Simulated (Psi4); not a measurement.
# Run report: B2H2F2, excited-state calculation

B2H2F2, SMILES BB(F)F, computed with TDA (wB97X)/def2-SVP, RKS (Psi4 1.11).

The geometry comes from this level: GFN2-xTB.

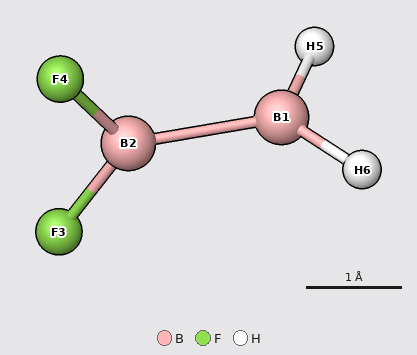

Fig. 1: The structure as given in the input (ball-and-stick view, seen at a tilt; atoms are numbered from 1 in the order of the input).

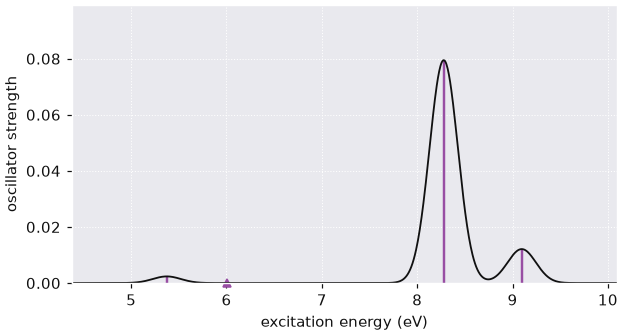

Fig. 2: Computed excitations as sticks (degenerate states added up, dark ones marked on the axis), with a Gaussian envelope of 0.35 eV full width at half maximum, scaled to the tallest. Of the 4 states the lowest lies at 5.37 eV (f = 0.002); the strongest line is at 8.28 eV, or 150 nm (f = 0.079).

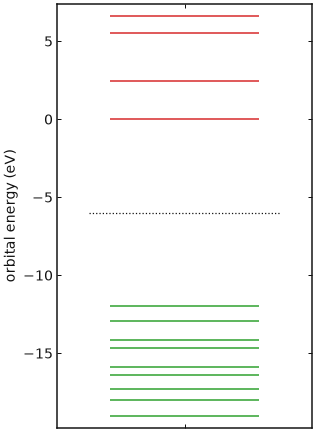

Fig. 3: Orbital energies near the frontier; the dotted line parts filled from empty levels, and levels within 0.02 eV of each other stand side by side. Highest filled −12.00 eV, lowest empty 0.02 eV, 12.02 eV apart.

The input that produced these results follows, with the program's output.

**The input (b2f2h2.in)**
```python
memory 1.6 GB

molecule {
  0 1
  B     -0.72576822     1.36685780    -0.59140869
  B      0.65205000    -1.22852985     0.54116087
  F      1.22076308    -3.23738431    -0.84757996
  F      1.32399881    -1.55171081     2.93279825
  H     -2.92072290     1.58901401    -0.65813492
  H      0.44967923     3.06173427    -1.37685445
  units bohr
  symmetry c1
}

set {
  basis                def2-SVP
  puream               true
  scf_type             pk
  dft_radial_points    99
  dft_spherical_points 590
  d_convergence        0.0001
  e_convergence        0.0001
  save_jk              true
}

from psi4.driver.procrouting.response.scf_response import tdscf_excitations
result, w = energy("wb97x", return_wfn=True)
states = tdscf_excitations(w, states=4, tda=True)
```

Launched with:
```bash
psi4 -i b2f2h2.in -o b2f2h2.out -n 1
```

**Log**
```
Psi4 1.11 release

   => Loading Basis Set <=

    Name: DEF2-SVP
    Role: ORBITAL
    Keyword: BASIS

         ---------------------------------------------------------
                                   SCF
                              RKS Reference
                        1 Threads,   1525 MiB Core
         ---------------------------------------------------------

  ==> Geometry <==

    Molecular point group: c1
    Full point group: C1

    Geometry (in Bohr), charge = 0, multiplicity = 1:

       Center              X                  Y                   Z               Mass
    ------------   -----------------  -----------------  -----------------  -----------------
         B           -1.451927681333     2.733513713683    -1.188072791694    11.009305360000
         B           -0.074109461333     0.138126063683    -0.055503231694    11.009305360000
         F            0.494603618667    -1.870728396317    -1.444244061694    18.998403162730
         F            0.597839348667    -0.185054896317     2.336134148306    18.998403162730
         H           -3.646882361333     2.955669923683    -1.254799021694     1.007825032230
         H           -0.276480231333     4.428390183683    -1.973518551694     1.007825032230

  Running in c1 symmetry.

  Rotational constants: A =      0.35428  B =      0.26413  C =      0.15690 [cm^-1]
  Rotational constants: A =  10620.97272  B =   7918.33621  C =   4703.67586 [MHz]
  Nuclear repulsion =   93.948527891062440

  Charge       = 0
  Multiplicity = 1
  Electrons    = 30
  Nalpha       = 15
  Nbeta        = 15

  ==> Algorithm <==

  SCF Algorithm Type is PK.
  DIIS enabled.
  MOM disabled.
  Fractional occupation disabled.
  Guess Type is SAD.
  Energy threshold   = 1.00e-04
  Density threshold  = 1.00e-04
  Integral threshold = 1.00e-12

  ==> Primary Basis <==

  Basis Set: DEF2-SVP
    Blend: DEF2-SVP
    Number of shells: 30
    Number of basis functions: 66
    Number of Cartesian functions: 70
    Spherical Harmonics?: true
    Max angular momentum: 2

  ==> DFT Potential <==

   => LibXC <=

    Version 7.1.2

   => Composite Functional: WB97X <=

    wB97X Hyb-GGA Exchange-Correlation Functional

    Deriv               =              1
    GGA                 =           TRUE
    Meta                =          FALSE

    Exchange Hybrid     =           TRUE
    MP2 Hybrid          =          FALSE

   => Exchange-Correlation Functionals <=

    1.0000   wB97X range-separated functional

   => Exact (HF) Exchange <=

    0.8423            HF,LR [omega = 0.3000]
    0.1577               HF

   => LibXC Density Thresholds  <==

    XC_HYB_GGA_XC_WB97X:  1.00E-14

   => Molecular Quadrature <=

    Radial Scheme          =       TREUTLER
    Pruning Scheme         =           NONE
    Nuclear Scheme         =       TREUTLER

    Blocking Scheme        =         OCTREE
    BS radius alpha        =              1
    Pruning alpha          =              1
    Radial Points          =             99
    Spherical Points       =            590
    Total Points           =         335382
    Total Blocks           =           2453
    Max Points             =            256
    Max Functions          =             65
    Weights Tolerance      =       1.00E-15

  ==> Integral Setup <==

  Using in-core PK algorithm.
   Calculation information:
      Number of atoms:                   6
      Number of AO shells:              30
      Number of primitives:             58
      Number of atomic orbitals:        70
      Number of basis functions:        66

      Integral cutoff                 1.00e-12
      Number of threads:                 1

  Performing in-core PK
  Using 7336098 doubles for integral storage.
  We computed 103722 shell quartets total.
  Whereas there are 108345 unique shell quartets.

  Computing range-separated integrals for PK
  We computed 103722 wK shell quartets total.
  Whereas there are 108345 wK unique shell quartets.

  ==> DiskJK: Disk-Based J/K Matrices <==

    J tasked:                  Yes
    K tasked:                  Yes
    wK tasked:                 Yes
    Omega:               3.000E-01
    Memory [MiB]:              629
    Schwarz Cutoff:          1E-12

  Cached 100.0% of DFT collocation blocks in 0.503 [GiB].

  Minimum eigenvalue in the overlap matrix is 3.6189630137E-03.
  Reciprocal condition number of the overlap matrix is 7.8803398844E-04.
    Using symmetric orthogonalization.

  ==> Pre-Iterations <==

  SCF Guess: Superposition of Atomic Densities via on-the-fly atomic UHF (no occupation information).

   -------------------------
    Irrep   Nso     Nmo
   -------------------------
     A         66      66
   -------------------------
    Total      66      66
   -------------------------

  ==> Iterations <==

                        Total Energy        Delta E     RMS |[F,P]|

   @RKS iter SAD:  -249.43380945538379   -2.49434e+02   0.00000e+00
   @RKS iter   1:  -250.35791484911118   -9.24105e-01   5.94019e-03 DIIS/ADIIS
   @RKS iter   2:  -250.36869648210472   -1.07816e-02   5.77573e-03 DIIS/ADIIS
   @RKS iter   3:  -250.41141507222531   -4.27186e-02   3.50403e-04 DIIS/ADIIS
   @RKS iter   4:  -250.41175666259852   -3.41590e-04   7.09647e-05 DIIS
   @RKS iter   5:  -250.41178862493831   -3.19623e-05   1.21914e-05 DIIS
  Energy and wave function converged.

  ==> Post-Iterations <==

   Electrons on quadrature grid:
      Ntotal   =   29.9999999424 ; deviation = -5.758e-08

    Orbital Energies [Eh]
    ---------------------

    Doubly Occupied:

       1A    -24.756044     2A    -24.755456     3A     -6.943372
       4A     -6.872810     5A     -1.340099     6A     -1.301698
       7A     -0.698555     8A     -0.661036     9A     -0.636521
      10A     -0.601680    11A     -0.583591    12A     -0.539855
      13A     -0.520723    14A     -0.476421    15A     -0.440845

    Virtual:

      16A      0.000654    17A      0.089143    18A      0.202655
      19A      0.243138    20A      0.289379    21A      0.298701
      22A      0.299397    23A      0.301149    24A      0.380973
      25A      0.416751    26A      0.420716    27A      0.421261
      28A      0.556278    29A      0.580854    30A      0.618203
      31A      0.766895    32A      0.791779    33A      0.995125
      34A      1.105572    35A      1.189740    36A      1.190985
      37A      1.221249    38A      1.293695    39A      1.334512
      40A      1.355952    41A      1.389860    42A      1.461758
      43A      1.477769    44A      1.520017    45A      1.524818
      46A      1.595591    47A      1.667911    48A      1.669550
      49A      1.809684    50A      1.849793    51A      1.967902
      52A      1.999052    53A      2.103187    54A      2.296393
      55A      2.656636    56A      2.756810    57A      3.150116
      58A      3.164455    59A      3.169133    60A      3.202985
      61A      3.281049    62A      3.437818    63A      3.474509
      64A      3.792568    65A      3.888489    66A      3.909570

    Final Occupation by Irrep:
              A
    DOCC [    15 ]
    NA   [    15 ]
    NB   [    15 ]

  @RKS Final Energy:  -250.41178862493831

   => Energetics <=

    Nuclear Repulsion Energy =             93.9485278910624402
    One-Electron Energy =                -532.2423158641192913
    Two-Electron Energy =                 209.1192555487321556
    DFT Exchange-Correlation Energy =     -21.2372562006136008
    Empirical Dispersion Energy =           0.0000000000000000
    VV10 Nonlocal Energy =                  0.0000000000000000
    Total Energy =                       -250.4117886249383105

Computation Completed

Properties will be evaluated at   0.000000,   0.000000,   0.000000 [a0]

Properties computed using the SCF density matrix

 Multipole Moments:

 ------------------------------------------------------------------------------------
     Multipole            Electronic (a.u.)      Nuclear  (a.u.)        Total (a.u.)
 ------------------------------------------------------------------------------------

 L = 1.  Multiply by 2.5417464519 to convert [e a0] to [Debye]
 Dipole X            :          1.4666914           -1.7215616           -0.2548702
 Dipole Y            :         -2.7602030            3.2402094            0.4800063
 Dipole Z            :          1.2160801           -1.4191869           -0.2031068
 Magnitude           :                                                    0.5801873

 ------------------------------------------------------------------------------------

	total time  =          5 seconds =       0.08 minutes

******************************************************************************************
**********                               WARNING                                **********
**********       The names of excited state variables changed between 1.5       **********
**********     and 1.6. For a quick solution, remove the symmetry specifier     **********
**********   from the variable name. For full details, see 'Notes on Psivars'   **********
**********                        in the documentation.                         **********
******************************************************************************************

         ---------------------------------------------------------
                         TDSCF excitation energies
         ---------------------------------------------------------

  ==> Options <==

     Residual threshold  : 1.0000e-04
     Initial guess       : denominators
     Reference           : RHF
     Solver type         : TDA (Davidson)

  ==> Requested Excitations <==

      4 singlet states with A symmetry

  ==> Seeking the lowest 4 singlet states with A symmetry

                         Generalized Davidson Solver

  ==> Options <==

    Max number of iterations        = 60
    Eigenvector tolerance           = 1.0000e-04
    Max number of expansion vectors = 800

  => Iterations <=
                           Max[D[value]]     Max[|R|]   # vectors
  DavidsonSolver iter   1:   3.40317e-01  8.19097e-02     16
  DavidsonSolver iter   2:   1.04398e-02  2.94507e-02     20
  DavidsonSolver iter   3:   1.01894e-03  6.21712e-03     24
  DavidsonSolver iter   4:   8.23822e-05  2.16797e-03     28
  DavidsonSolver iter   5:   7.24343e-06  6.51106e-04     32
  DavidsonSolver iter   6:   5.58944e-07  1.71936e-04     35
  DavidsonSolver iter   7:   2.37182e-08  9.59983e-05     36      Converged

******************************************************************************************
**********                               WARNING                                **********
**********  Length-gauge rotatory strengths are **NOT** gauge-origin invariant  **********
******************************************************************************************

                                    Excitation Energy         Total Energy        Oscillator Strength             Rotatory Strength
     #   Sym: GS->ES (Trans)        au              eV              au          au (length)    au (velocity)    au (length)    au (velocity)
    ---- -------------------- --------------- --------------- --------------- --------------- --------------- --------------- ---------------
     1        A->A (1 A)       0.19749         5.37389        -250.21430       0.0024          0.0018          0.0010          0.0000
     2        A->A (1 A)       0.22062         6.00330        -250.19117       0.0000          0.0000         -0.0013         -0.0006
     3        A->A (1 A)       0.30422         8.27825        -250.10757       0.0794          0.0142         -0.0024         -0.0010
     4        A->A (1 A)       0.33429         9.09650        -250.07750       0.0121          0.0049          0.0006          0.0004

Contributing excitations
Only contributions with abs(coeff) > 1.00e-01 will be printed:

Excited State    1 (1 A):   0.19749 au   230.72 nm f = 0.0024
  Sums of squares: Xssq =  1.000000e+00
     11a  ->  16a     0.160004 ( 2.560%)
     15a  ->  16a    -0.981003 (96.237%)

Excited State    2 (1 A):   0.22062 au   206.53 nm f = 0.0000
  Sums of squares: Xssq =  1.000000e+00
     14a  ->  16a     0.994595 (98.922%)

Excited State    3 (1 A):   0.30422 au   149.77 nm f = 0.0794
  Sums of squares: Xssq =  1.000000e+00
     11a  ->  17a     0.127163 ( 1.617%)
     15a  ->  17a     0.976511 (95.357%)

Excited State    4 (1 A):   0.33429 au   136.30 nm f = 0.0121
  Sums of squares: Xssq =  1.000000e+00
     13a  ->  16a     0.985896 (97.199%)

******************************************************************************************
**********                               WARNING                                **********
**********       The names of excited state variables changed between 1.5       **********
**********     and 1.6. For a quick solution, remove the symmetry specifier     **********
**********   from the variable name. For full details, see 'Notes on Psivars'   **********
**********                        in the documentation.                         **********
******************************************************************************************

    Psi4 run time: 0:00:16.44
```

**Key numbers**

| quantity | value |
| --- | --- |
| outcome | converged |
| total energy | −250.411789 hartree |
| basis functions | 66 |
| HOMO | −12.00 eV |
| LUMO | 0.02 eV |
| dipole moment | 1.47 D |
| lowest excitation | 5.37 eV |
| hardware | 1 thread of INTEL XEON PLATINUM @ 2.30GHz (Emerald Rapids), 24 GiB of memory available, shared host |
| wall time | 18 s |
| peak memory | 0.81 GiB |
